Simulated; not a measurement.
# Settings and their price: random alloy of the zinc-blende GaP-InP line, x = 0.25 (64 atoms)

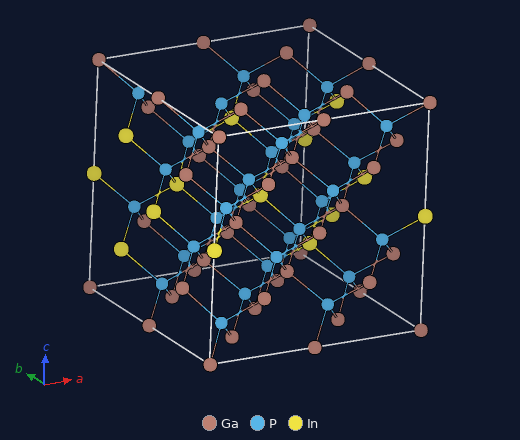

The cell (gallium pink, phosphorus blue, indium yellow). Bonds to atoms that aren't drawn are left out. Some periodic images of atoms are drawn too.

The cell holds 64 atoms: 24 Ga, 32 P and 8 In. Its edges and angles: a = 11.245 Å, b = 11.245 Å, c = 11.245 Å, α = 90.0°, β = 90.0°, γ = 90.0°. It derives from GaP (zinc-blende GaP-InP) and InP, repeated 2×2×2. Zinc-blende GaP-InP: 64 atoms, 8 of 32 Ga sites given to In at random, cell and internal coordinates interpolated linearly between the end members (Vegard's rule); not relaxed, displaced by a Gaussian of 0.02 Å. Lattice constants are starting values near those of PBE.

Geometry: as built.

Reference run: Kohn-Sham DFT, PBE, PAW (set soft_2), plane waves, cutoff 750 eV, Γ point, fixed occupations.

| Item | Value |
| --- | --- |
| r.m.s. force component | 0.5672 eV/Å |
| gap (highest filled to lowest empty level) | 1.065 eV |
| SCF cycles | 9 |
| time | 29 s on 4 threads of Arm Neoverse V2, shared host |

Variants, in no order:
A. support functions medium, spacing 0.343 Å
B. support functions medium, spacing 0.411 Å
C. support functions medium

Q: Order the variants from the smallest to the largest r.m.s. change of the forces.

C, A, B.

| variant | Δ force, r.m.s. (meV/Å) | share of r.m.s. force (%) | time over the reference's |
| --- | --- | --- | --- |
| C. support functions medium | 0.164 | 0.0289 | 6.1 |
| A. support functions medium, spacing 0.343 Å | 4.20 | 0.740 | 1.9 |
| B. support functions medium, spacing 0.411 Å | 121 | 21.4 | 1.6 |

[Hosts, paths, dates, database ids (printed as entryN), source tags and the programs' standing remarks are cut or masked in the printed files.]
